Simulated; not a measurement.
# States layer by layer in five layers of Li₂O(111)

The density of states of five layers of Li₂O(111), projected onto the atoms of each layer (r²SCAN, 12 × 12 k-points in the plane). Symbols along the top name the layers, the dashed line is the valence edge. The brightest or darkest 1 % of values share one colour.

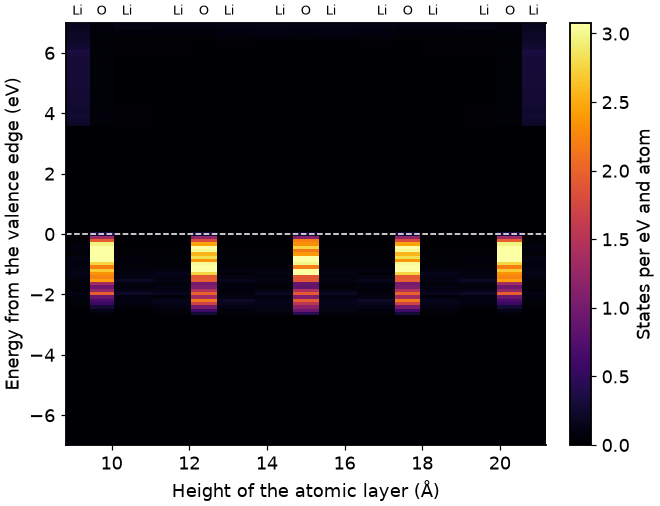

On this mesh of k-points the gap is 3.54 eV, and no layer has states in it. In the top 1 eV of the valence band the O layers at 9.7 and 20.3 Å have the most states per atom (3.00 per eV), in the lowest 1 eV of the conduction band the Li layers at 9.1 and 20.9 Å (0.23).

Values given without a source come from calculations.

Run time: 92 s on 4 threads of Arm Neoverse V1, shared host (relaxation of atoms and DOS, r2SCAN, Li2O, 15 atoms, k-mesh 12×12×1, cutoff 500 eV).
